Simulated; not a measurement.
**Simulated STM of Nb(100)-(2x1)-Mn, top site**

Wanted: filled- and empty-state images of Nb(100)-(2x1)-Mn, top site.

Calculated with an electronic-structure code; plane-wave DFT, PBE, built-in PAW, in the first sound run; inputs show where later runs differ.

**1. The structure**

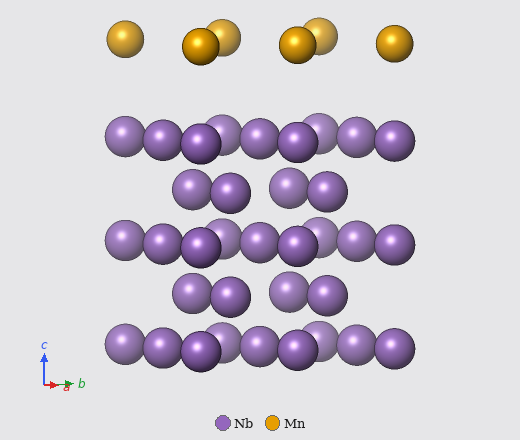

The cell as given, from the side, with the c axis up (niobium purple, manganese orange). 1×2×1 cells are drawn. Some periodic images of atoms are drawn too.

The cell holds 11 atoms: 10 Nb and 1 Mn. Its edges and angles: a = 6.600 Å, b = 3.300 Å, c = 26.690 Å, α = 90.0°, β = 90.0°, γ = 90.0°. Vacuum lies along c.

As a file:

```cif
data_structure
_symmetry_space_group_name_H-M 'P 1'
_symmetry_Int_Tables_number 1
_cell_length_a 6.6000
_cell_length_b 3.3000
_cell_length_c 26.6900
_cell_angle_alpha 90.000
_cell_angle_beta 90.000
_cell_angle_gamma 90.000
_cell_volume 581.31
loop_
_atom_site_label
_atom_site_type_symbol
_atom_site_fract_x
_atom_site_fract_y
_atom_site_fract_z
_atom_site_occupancy
Nb1 Nb 0.00000 0.00000 0.31847 1
Nb2 Nb 0.50000 0.00000 0.31847 1
Nb3 Nb 0.25000 0.50000 0.38029 1
Nb4 Nb 0.75000 0.50000 0.38029 1
Nb5 Nb 0.00000 0.00000 0.44211 1
Nb6 Nb 0.50000 0.00000 0.44211 1
Nb7 Nb 0.25000 0.50000 0.50393 1
Nb8 Nb 0.75000 0.50000 0.50393 1
Nb9 Nb 0.00000 0.00000 0.56575 1
Nb10 Nb 0.50000 0.00000 0.56575 1
Mn11 Mn 0.00000 0.00000 0.68153 1
```

**2. Relaxation**

The structure is relaxed first, because levels and dipoles at a surface follow the positions of the outer atoms.

File input.yaml:

```yaml
crystal:
  lattice:
    - [6.6, 0.0, 0.0]
    - [0.0, 3.3, 0.0]
    - [0.0, 0.0, 26.6900058252]
  atoms:
    - { symbol: Nb, position: [0.0, 0.0, 0.3184712681] }
    - { symbol: Nb, position: [0.5, 0.0, 0.3184712681] }
    - { symbol: Nb, position: [0.25, 0.5, 0.3802921613] }
    - { symbol: Nb, position: [0.75, 0.5, 0.3802921613] }
    - { symbol: Nb, position: [0.0, 0.0, 0.4421130545] }
    - { symbol: Nb, position: [0.5, 0.0, 0.4421130545] }
    - { symbol: Nb, position: [0.25, 0.5, 0.5039339477] }
    - { symbol: Nb, position: [0.75, 0.5, 0.5039339477] }
    - { symbol: Nb, position: [0.0, 0.0, 0.5657548409] }
    - { symbol: Nb, position: [0.5, 0.0, 0.5657548409] }
    - { symbol: Mn, position: [0.0, 0.0, 0.6815287319], spin: 3.5 }
magnetization:
  spin_polarized: true
kpoints:
  mp_grid: { grid: [4, 8, 1] }
hamiltonian:
  xc: pbe
scf:
  occupations: { method: fermi_dirac, width: 0.1 }
  convergence: { dr2_threshold: 1.0e-08 }
efield:
  axis: 3
  dipole_correction: true
  ramp_position: 0.97
  ramp_width: 0.06
relax:
  f_tol: 0.015
  max_steps: 90
  constraints: [{ sites: [0, 1, 2, 3] }]
output:
  write_potential: true
  write_density: true
  volumetric_format: npy
```

Run with:

```bash
dft run input.yaml --threads 4 --pin off --max-ram 6144MiB --backend cpu --events-out ev --progress --plain --runs-dir out
```

Numbers of over 12 decimals in the logs are rounded to 6 here.

Output:

```text
Engine: dft, aarch64-unknown-linux-gnu
Pseudopotentials: kind: paw
Pseudopotential: Nb, paw, valence charge 13, recommended cutoff 420 eV (normal), Nb.paw
Pseudopotential: Mn, paw, valence charge 15, recommended cutoff 420 eV (normal), Mn.paw
Functional definition: PBE
  parameter kappa = 0.804
  parameter beta = 0.066725
  exchange = pbe_x(kappa = kappa, mu = beta*pi^2/3)
  correlation = pbe_c(beta = beta)
Crystal: 11 atoms, lattice volume = 581.308 Å³
Basis set: ecut = 420 eV, 11405 PW (Γ), exchange–correlation on 90×48×360 points (8 copies of the dense FFT grid, shifted against one another)
Bands: 90, of which v1, the nominal top of the filled ones, is band 73 counted from 1 (72 counted from 0)
Symmetry: 4 space group operations
k-points: 15 of 32
Non-local potential: Nb, projectors of the file, l = 0: 3, l = 1: 2, l = 2: 2, l = 3: 1
Non-local potential: Mn, projectors of the file, l = 0: 3, l = 1: 2, l = 2: 3, l = 3: 1
PAW form: soft (Blöchl's): semilocal exchange-correlation on the pseudo side does not see the compensation charge
PAW one-centre angular grid: Nb, 590 points (default); XC on 64 Gauss nodes
PAW one-centre angular grid: Mn, 590 points (default); XC on 64 Gauss nodes
Initial density: superposition of atomic densities (neutral atoms: chi_scale 0, normalization atom)
Starting moments: Σ|m| = 3.5 μB on 1 of 11 sites
Initial wavefunctions: pseudopotential atomic-orbital guess
Functional: x = pbe(κ = 0.804, μ = 0.219515), c = pbe(β = 0.066725)
SCF iter   1: F=—  HF=-49425.149242 eV  |F-HF|=—  |Δ(HF+E_count)|=         —  Δρ=3.48e-2 (↑3.48e-2 ↓3.47e-2)  dr2=1.83e2  dr2_m=1.97e0  M=4.845 μB ∫|m|=4.921 μB  β_m=0.78  ethr=3.10e-3  p=-0.000 e·Å  D=-1.78e-8 V/Å  ΔV_dip=0.00 eV  dr2_dipole=3.33e0  V_vac-E_F(+/−)=6.28/6.28 eV  ⟨swp⟩=9.9  Hψ=13471  notcnv=0
Mixer restart at iter 1: flushing history
efield: sawtooth ramp at fractional position 0.9700 (set: `efield.ramp_position`, or a place that a band, a saddle search or an elastic batch's reference lends), width 0.0600; the density the first Hamiltonian is built on has a dipole p = -0.000 e·Å; the dipole correction subtracts the counter field D = -1.78e-8 V/Å, which shifts the + side's vacuum level by +0.00 eV against the − side's; the planar-averaged density in the ramp window peaks in size at 1.6e-7 e/Å³
preconditioner: auto → LDOS  [metal: Δε(μ)=0.067 eV  Ē_g=3.684 eV  σ=0.100 eV  W_gap=0.16  n_scr=100 (ndim 8)  ℏωp=11.6 eV  f_vac=0.534  D(μ)=7.50/eV (n_scr^D=34)]
spin=Collinear: LDOS preconditioning applied to the charge; magnetization (m = ρ↑ − ρ↓) channel mixes plain (no charge-response kernel on spin).
SCF iter   2: F=—  HF=-49414.585819 eV  |F-HF|=—  |Δ(HF+E_count)|=    1.06e1  Δρ=1.62e-2 (↑1.55e-2 ↓1.62e-2)  dr2=3.69e1  dr2_m=4.78e-2  M=4.884 μB ∫|m|=5.063 μB  β_m=0.38  ethr=3.10e-3  p=-0.127 e·Å  D=-3.95e-2 V/Å  ΔV_dip=1.05 eV  dr2_dipole=1.02e1  V_vac-E_F(+/−)=4.80/3.74 eV  ⟨swp⟩=5.3  Hψ=6810  notcnv=0  defer=1
density mixer auto → msr1: a metal under ldos (density of states about μ 2.12 of a free-electron gas's, 100 screened modes)
SCF iter   3: F=—  HF=-49412.906551 eV  |F-HF|=—  |Δ(HF+E_count)|=    1.68e0  Δρ=1.02e-2 (↑1.02e-2 ↓8.44e-3)  dr2=1.83e1  dr2_m=6.31e-2  M=4.746 μB ∫|m|=5.061 μB  β_m=0.64  ethr=3.10e-3  p=-0.095 e·Å  D=-2.96e-2 V/Å  ΔV_dip=0.79 eV  dr2_dipole=9.91e0  V_vac-E_F(+/−)=3.65/2.86 eV  ⟨swp⟩=5.0  Hψ=5743  notcnv=0
SCF iter   4: F=—  HF=-49413.095902 eV  |F-HF|=—  |Δ(HF+E_count)|=   1.89e-1  Δρ=7.29e-3 (↑7.29e-3 ↓6.75e-3)  dr2=1.04e1  dr2_m=7.54e-3  M=4.496 μB ∫|m|=5.068 μB  β_m=0.55  ethr=3.10e-3  p=0.119 e·Å  D=3.71e-2 V/Å  ΔV_dip=-0.99 eV  dr2_dipole=1.15e0  V_vac-E_F(+/−)=3.54/4.53 eV  ⟨swp⟩=4.6  Hψ=4433  notcnv=0
SCF iter   5: F=—  HF=-49412.940268 eV  |F-HF|=—  |Δ(HF+E_count)|=   1.56e-1  Δρ=4.85e-3 (↑4.85e-3 ↓4.81e-3)  dr2=6.97e0  dr2_m=1.46e-3  M=4.452 μB ∫|m|=5.112 μB  β_m=0.64  ethr=3.10e-3  p=0.127 e·Å  D=3.95e-2 V/Å  ΔV_dip=-1.05 eV  dr2_dipole=1.17e0  V_vac-E_F(+/−)=3.44/4.50 eV  ⟨swp⟩=1.8  Hψ=3098  notcnv=0
SCF iter   6: F=—  HF=-49412.758815 eV  |F-HF|=—  |Δ(HF+E_count)|=   1.81e-1  Δρ=2.49e-3 (↑2.49e-3 ↓2.46e-3)  dr2=2.26e0  dr2_m=8.62e-4  M=4.431 μB ∫|m|=5.170 μB  β_m=0.62  ethr=3.10e-3  p=0.106 e·Å  D=3.31e-2 V/Å  ΔV_dip=-0.88 eV  dr2_dipole=6.75e-1  V_vac-E_F(+/−)=3.29/4.17 eV  ⟨swp⟩=1.6  Hψ=2851  notcnv=0
SCF iter   7: F=—  HF=-49412.697783 eV  |F-HF|=—  |Δ(HF+E_count)|=         —  Δρ=6.16e-4 (↑6.16e-4 ↓5.23e-4)  dr2=4.57e-2  dr2_m=5.18e-4  M=4.438 μB ∫|m|=5.233 μB  β_m=0.62  ethr=1.56e-3  p=0.061 e·Å  D=1.89e-2 V/Å  ΔV_dip=-0.50 eV  dr2_dipole=3.44e-3  V_vac-E_F(+/−)=3.30/3.80 eV  ⟨swp⟩=2.7  Hψ=3363  notcnv=0
SCF iter   8: F=—  HF=-49412.694091 eV  |F-HF|=—  |Δ(HF+E_count)|=   3.69e-3  Δρ=2.43e-4 (↑2.43e-4 ↓2.03e-4)  dr2=1.04e-2  dr2_m=1.05e-4  M=4.423 μB ∫|m|=5.263 μB  β_m=0.81  ethr=3.15e-5  p=0.051 e·Å  D=1.58e-2 V/Å  ΔV_dip=-0.42 eV  dr2_dipole=3.24e-3  V_vac-E_F(+/−)=3.29/3.71 eV  ⟨swp⟩=2.7  Hψ=4023  notcnv=0
SCF iter   9: F=—  HF=-49412.694159 eV  |F-HF|=—  |Δ(HF+E_count)|=   6.77e-5  Δρ=1.09e-4 (↑1.09e-4 ↓1.05e-4)  dr2=8.79e-5  dr2_m=4.79e-5  M=4.409 μB ∫|m|=5.286 μB  β_m=0.87  ethr=7.17e-6  p=0.052 e·Å  D=1.61e-2 V/Å  ΔV_dip=-0.43 eV  dr2_dipole=2.59e-6  V_vac-E_F(+/−)=3.29/3.72 eV  ⟨swp⟩=1.9  Hψ=3047  notcnv=0
SCF iter  10: F=—  HF=-49412.694259 eV  |F-HF|=—  |Δ(HF+E_count)|=   1.00e-4  Δρ=7.31e-5 (↑7.31e-5 ↓6.72e-5)  dr2=2.41e-4  dr2_m=1.76e-5  M=4.399 μB ∫|m|=5.304 μB  β_m=0.87  ethr=6.06e-8  p=0.050 e·Å  D=1.56e-2 V/Å  ΔV_dip=-0.42 eV  dr2_dipole=9.82e-5  V_vac-E_F(+/−)=3.30/3.71 eV  ⟨swp⟩=3.5  Hψ=5851  notcnv=0
SCF iter  11: F=—  HF=-49412.694308 eV  |F-HF|=—  |Δ(HF+E_count)|=   4.89e-5  Δρ=5.36e-5 (↑5.36e-5 ↓3.29e-5)  dr2=2.03e-4  dr2_m=5.03e-6  M=4.390 μB ∫|m|=5.320 μB  β_m=0.75  ethr=6.06e-8  p=0.049 e·Å  D=1.53e-2 V/Å  ΔV_dip=-0.41 eV  dr2_dipole=1.05e-4  V_vac-E_F(+/−)=3.30/3.71 eV  ⟨swp⟩=2.4  Hψ=5136  notcnv=0
SCF iter  12: F=—  HF=-49412.694315 eV  |F-HF|=—  |Δ(HF+E_count)|=   7.55e-6  Δρ=2.39e-5 (↑2.39e-5 ↓1.57e-5)  dr2=1.06e-4  dr2_m=6.56e-7  M=4.384 μB ∫|m|=5.330 μB  β_m=0.87  ethr=6.06e-8  p=0.049 e·Å  D=1.53e-2 V/Å  ΔV_dip=-0.41 eV  dr2_dipole=3.85e-5  V_vac-E_F(+/−)=3.30/3.71 eV  ⟨swp⟩=2.0  Hψ=3502  notcnv=0
SCF iter  13: F=—  HF=-49412.694314 eV  |F-HF|=—  |Δ(HF+E_count)|=   1.02e-6  Δρ=6.13e-6 (↑6.13e-6 ↓5.83e-6)  dr2=2.56e-6  dr2_m=1.15e-7  M=4.383 μB ∫|m|=5.333 μB  β_m=0.90  ethr=6.06e-8  p=0.050 e·Å  D=1.54e-2 V/Å  ΔV_dip=-0.41 eV  dr2_dipole=1.25e-7  V_vac-E_F(+/−)=3.30/3.71 eV  ⟨swp⟩=1.1  Hψ=2717  notcnv=0
[...]
spin=Collinear: LDOS preconditioning applied to the charge; magnetization (m = ρ↑ − ρ↓) channel mixes plain (no charge-response kernel on spin).
SCF iter   2: F=—  HF=-49413.198083 eV  |F-HF|=—  |Δ(HF+E_count)|=   2.34e-4  Δρ=2.28e-4 (↑2.27e-4 ↓2.28e-4)  dr2=5.81e-3  dr2_m=1.26e-6  M=3.801 μB ∫|m|=5.497 μB  β_m=0.38  ethr=9.80e-6  p=0.036 e·Å  D=1.11e-2 V/Å  ΔV_dip=-0.30 eV  dr2_dipole=2.49e-4  V_vac-E_F(+/−)=3.42/3.72 eV  ⟨swp⟩=1.0  Hψ=3121  notcnv=0
density mixer auto → msr1: a metal under ldos (density of states about μ 2.31 of a free-electron gas's, 100 screened modes)
SCF iter   3: F=—  HF=-49413.197731 eV  |F-HF|=—  |Δ(HF+E_count)|=   3.53e-4  Δρ=1.84e-4 (↑1.84e-4 ↓1.73e-4)  dr2=4.53e-4  dr2_m=1.39e-4  M=3.800 μB ∫|m|=5.497 μB  β_m=0.68  ethr=4.01e-6  p=0.036 e·Å  D=1.11e-2 V/Å  ΔV_dip=-0.30 eV  dr2_dipole=2.69e-5  V_vac-E_F(+/−)=3.42/3.72 eV  ⟨swp⟩=1.8  Hψ=2788  notcnv=0
SCF iter   4: F=—  HF=-49413.197802 eV  |F-HF|=—  |Δ(HF+E_count)|=   7.07e-5  Δρ=1.30e-5 (↑1.25e-5 ↓1.30e-5)  dr2=3.65e-6  dr2_m=2.32e-7  M=3.798 μB ∫|m|=5.497 μB  β_m=0.69  ethr=3.12e-7  p=0.035 e·Å  D=1.10e-2 V/Å  ΔV_dip=-0.29 eV  dr2_dipole=8.41e-7  V_vac-E_F(+/−)=3.42/3.72 eV  ⟨swp⟩=2.0  Hψ=3491  notcnv=0
SCF iter   5: F=—  HF=-49413.197803 eV  |F-HF|=—  |Δ(HF+E_count)|=   1.42e-6  Δρ=1.27e-5 (↑1.27e-5 ↓6.22e-6)  dr2=3.62e-6  dr2_m=1.36e-7  M=3.798 μB ∫|m|=5.498 μB  β_m=0.69  ethr=2.51e-9  p=0.035 e·Å  D=1.10e-2 V/Å  ΔV_dip=-0.29 eV  dr2_dipole=1.07e-6  V_vac-E_F(+/−)=3.42/3.72 eV  ⟨swp⟩=3.1  Hψ=5561  notcnv=0
SCF iter   6: F=—  HF=-49413.197803 eV  |F-HF|=—  |Δ(HF+E_count)|=   1.40e-7  Δρ=3.60e-6 (↑3.60e-6 ↓3.10e-6)  dr2=5.94e-7  dr2_m=2.60e-8  M=3.798 μB ∫|m|=5.498 μB  β_m=0.81  ethr=2.50e-9  p=0.035 e·Å  D=1.10e-2 V/Å  ΔV_dip=-0.29 eV  dr2_dipole=2.71e-7  V_vac-E_F(+/−)=3.42/3.72 eV  ⟨swp⟩=2.0  Hψ=4522  notcnv=0
SCF iter   7: F=—  HF=-49413.197804 eV  |F-HF|=—  |Δ(HF+E_count)|=   3.82e-7  Δρ=1.48e-6 (↑1.33e-6 ↓1.48e-6)  dr2=2.08e-7  dr2_m=4.05e-9  M=3.797 μB ∫|m|=5.498 μB  β_m=0.69  ethr=4.10e-10  p=0.035 e·Å  D=1.10e-2 V/Å  ΔV_dip=-0.29 eV  dr2_dipole=7.48e-8  V_vac-E_F(+/−)=3.42/3.72 eV  ⟨swp⟩=2.2  Hψ=3711  notcnv=0
SCF iter   8: F=—  HF=-49413.197804 eV  |F-HF|=—  |Δ(HF+E_count)|=   3.38e-8  Δρ=2.03e-6 (↑2.03e-6 ↓8.63e-7)  dr2=7.27e-8  dr2_m=6.24e-9  M=3.797 μB ∫|m|=5.498 μB  β_m=0.51  ethr=1.44e-10  p=0.035 e·Å  D=1.10e-2 V/Å  ΔV_dip=-0.29 eV  dr2_dipole=2.07e-8  V_vac-E_F(+/−)=3.42/3.72 eV  ⟨swp⟩=2.0  Hψ=3427  notcnv=0
SCF iter   9: F=—  HF=-49413.197804 eV  |F-HF|=—  |Δ(HF+E_count)|=   1.70e-9  Δρ=5.16e-7 (↑4.04e-7 ↓5.16e-7)  dr2=1.58e-9  dr2_m=1.01e-9  M=3.797 μB ∫|m|=5.498 μB  β_m=0.58  ethr=5.02e-11  p=0.035 e·Å  D=1.10e-2 V/Å  ΔV_dip=-0.29 eV  dr2_dipole=1.31e-10  V_vac-E_F(+/−)=3.42/3.72 eV  ⟨swp⟩=2.1  Hψ=4243  notcnv=0
SCF iter  10: F=-49413.197804 eV  HF=-49413.197804 eV  |F-HF|=7.91e-9  |Δ(HF+E_count)|=   1.10e-8  Δρ=6.64e-7 (↑2.10e-7 ↓6.64e-7)  dr2=8.06e-9  dr2_m=8.78e-10  M=3.797 μB ∫|m|=5.498 μB  ethr=1.09e-12  p=0.035 e·Å  D=1.10e-2 V/Å  ΔV_dip=-0.29 eV  dr2_dipole=2.51e-9  V_vac-E_F(+/−)=3.42/3.72 eV  ⟨swp⟩=5.4  Hψ=16853  notcnv=0
SCF 7 converged in 10 iterations: F = -49413.197804 eV  dr2 = 8.06e-9
relax step   7: F+E_penalty+E_count = -49413.19780356 eV  Δ(F+E_penalty+E_count) = -3.682e-4 eV  max|allowed force component| = 8.820e-3 eV/Å  Δτ_max = 0.0097 Å  (10 SCF iters, accepted)
NSCF: frozen V_eff on 15 k-points
the search or the solves at the SCF's close seem to have found levels that the self-consistency loop had missed (the run counts 1). By its estimate they hold under 1e-12 electrons; where the run keeps them, the occupations were computed again with them
WARN: The output density's exchange-correlation potential varies sharply where the density is thin. Do not read a vacuum level from v_tot or v_xc, or from such a field of the output density. On a cell that repeats whose density bears no net charge and no dipole along the vacuum's axis use v_es (v_loc + v_h of the components); under efield.dipole_correction with no amplitude use v_es + v_field, which holds any externa [...]
SCF converged after 10 iterations
Magnetization: 3.7973 μB (74.3987 up, 70.6013 down)
Absolute magnetization: 5.4995 μB (∫|ρ↑−ρ↓|, with the PAW one-centre terms)
Spin contamination: 1.1996 ħ² per cell (⟨S²⟩ above its minimum at these occupations)
Per-site moments (μB) at R_I (Å): [(0.028632, 1.178877), (0.00635964, 1.178877), (-0.00676283, 1.177823), (-0.00676283, 1.177823), (0.030881, 1.177823), (0.021702, 1.179713), (0.038938, 1.130461), (0.038938, 1.130461), (-0.406956, 1.011398), (-0.062187, 1.130461), (3.753052, 1.011398)]
Free energy (F): -49413.197804 eV
Harris-Foulkes:  -49413.197804 eV  (|F-HF|=7.91e-9)
Internal energy: -49412.721722 eV  (E = F + TS)
E sigma→0 (E₀):  -49412.959763 eV
Entropy (-TS):   -0.476082 eV (-43.280 meV/atom)
Fermi energy:    3.693907 eV
Dipole field:    D = 0.011028 V/Å  (p = 0.035428 e·Å, saw-weighted, corrected)
Work function:   Φ+ = 3.4235 eV   Φ− = 3.7178 eV
Levels:          The Fermi level and band energies are counted from a zero that moves with the ramp; work functions are not
--- Per-component energies (eV) ---
  E_band       = -2940.527828
  E_kinetic    = 4232.583889
  E_local      = -168042.369965  (includes V_loc(G=0)·N_el)
  E_nonlocal   = 1456.790297
  E_hartree    = 81527.642700
  E_xc         = -1855.504270
  E_vxc        = -2256.516084  (∫ρ·V_xc dr)
  E_paw        = -32042.142958  (= ΣΔE_a)
  E_vpaw       = -1387.825910  (= ΣTr[D̂ρ^β])
  E_aug_tail   = 0.000056  (compensation charges beyond the density's cutoff)
  E_efield     = 0.000195  (sawtooth field / dipole correction)
  E_vefield    = 1.544202  (∫n·V_field dr)
  E_ewald      = 65310.278334
  E_smearing   = -0.476082  (= −TS)
  E_closure    = 0.000000  (closes the sum)
  Σ components = -49413.197804   (vs F -49413.197804, Δ=0.00e0)
--- Forces (eV/Å), atoms counted from 1 ---
  atom   1  Nb     0.00000000     0.00000000     1.23832496
  atom   2  Nb     0.00000000     0.00000000     1.21275442
  atom   3  Nb    -0.06946880     0.00000000    -1.22364857
  atom   4  Nb     0.06946880     0.00000000    -1.22364857
  atom   5  Nb     0.00000000     0.00000000    -0.00612090
  atom   6  Nb     0.00000000     0.00000000    -0.00621303
  atom   7  Nb     0.00513337     0.00000000     0.00069553
  atom   8  Nb    -0.00513337     0.00000000     0.00069553
  atom   9  Nb     0.00000000     0.00000000    -0.00125527
  atom  10  Nb     0.00000000     0.00000000     0.00882026
  atom  11  Mn     0.00000000     0.00000000    -0.00042641
  max |Σ_I F_I| component: 2.21e-5 eV/Å
--- Band table (eV; the first three rows and the last of 30) ---
  k-point 0 ↑: bands = [... 69 lower, 3.3199, 3.6083, 3.7670, 3.8779, 3.8784, 4.0937, 4.0950, 4.1117, ... 13 higher]
  k-point 1 ↑: bands = [... 69 lower, 3.5030, 3.5442, 3.5608, 3.6005, 3.7471, 3.9898, 4.0482, 4.1718, ... 13 higher]
  k-point 2 ↑: bands = [... 69 lower, 3.1222, 3.1926, 3.2488, 3.4567, 3.6831, 3.6974, 3.9255, 3.9413, ... 13 higher]
  k-point 14 ↓: bands = [... 69 lower, 3.5681, 3.6812, 3.9091, 3.9458, 4.0223, 4.0420, 4.1223, 4.5596, ... 13 higher]
--- Relaxed structure (7 steps of the walk, 7 accepted, 0 SCFs on fresh bases) ---
  F+E_penalty+E_count = -49413.19780356 eV   max|allowed force component| = 8.820e-3 eV/Å
  atoms:
    - { symbol: Nb, position: [0.0, 0.0, 0.3184712681] }
    - { symbol: Nb, position: [0.5, 0.0, 0.3184712681] }
    - { symbol: Nb, position: [0.25, 0.5, 0.3802921613] }
    - { symbol: Nb, position: [0.750000, 0.5, 0.3802921613] }
    - { symbol: Nb, position: [0.0, 0.0, 0.441947] }
    - { symbol: Nb, position: [0.5, 0.0, 0.442244] }
    - { symbol: Nb, position: [0.251887, 0.5, 0.505030] }
    - { symbol: Nb, position: [0.748113, 0.5, 0.505030] }
    - { symbol: Nb, position: [0.0, 0.0, 0.564701] }
    - { symbol: Nb, position: [0.5, 0.0, 0.559407] }
    - { symbol: Mn, position: [0.0, 0.0, 0.656566] }
```

Elapsed: 6.6 min, on 4 threads of Arm Neoverse V2, shared host; peak memory 2 GiB; 26 min of CPU time.

Step by step:

```
step  energy less that of the first step (eV)  largest force component (eV/Å)
   1                                   0.0000                          1.0665
   2                                  -0.2134                          0.8687
   3                                  -0.4094                          0.5184
   4                                  -0.4948                          0.1352
   5                                  -0.4994                          0.1652
   6                                  -0.5031                          0.0384
   7                                  -0.5035                          0.0088
```

Forces are held to the 4 operations that the run works with; a distortion that breaks them can't arise in this run.

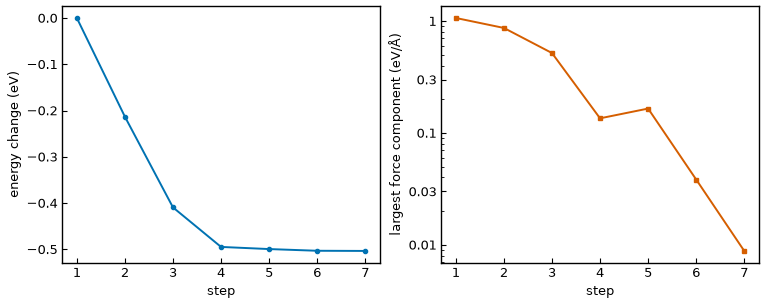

Energy and largest force along the relaxation.

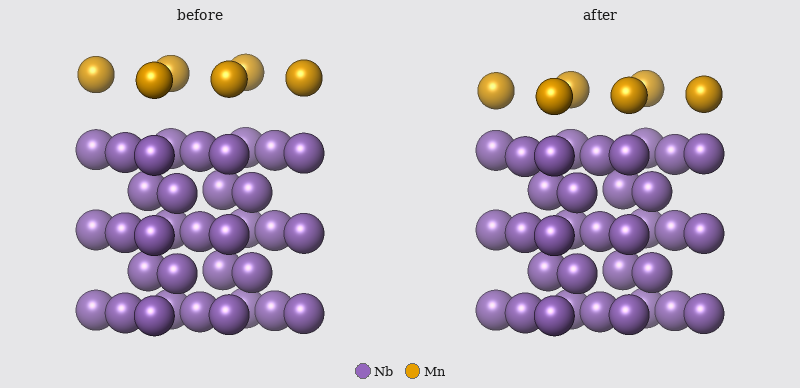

Before and after, at one scale.

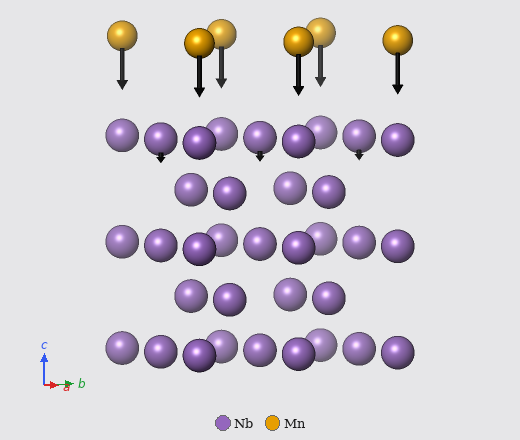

Displacements in the relaxation, exaggerated; the longest in the cell stands for 0.67 Å. 1×2×1 cells are drawn. Some periodic images of atoms are drawn too.

The atoms that moved most (Å):

```
atom      dx     dy      dz  length
Mn11   0.000  0.000  -0.666   0.666
Nb10   0.000  0.000  -0.169   0.169
 Nb8  -0.012  0.000   0.029   0.032
 Nb7   0.012  0.000   0.029   0.032
 Nb9   0.000  0.000  -0.028   0.028
```

This step gave:

* energy at zero smearing: -49412.9598 eV
* total moment: 3.797 μB
* work function, upper face: 3.423 eV
* work function, lower face: 3.718 eV
* dipole along the normal: 0.03543 e·Å
* step between the vacuum levels: -0.2943 eV

[end of part 1 of 3]

[Logs are printed without paths, hosts, clocks, repeated set-up lines and the standing remarks that a program may print on its own settings, such as how far it seeks lower states.]

[Hosts, paths, dates, database ids (printed as entryN), source tags and the programs' standing remarks are cut or masked in the printed files.]
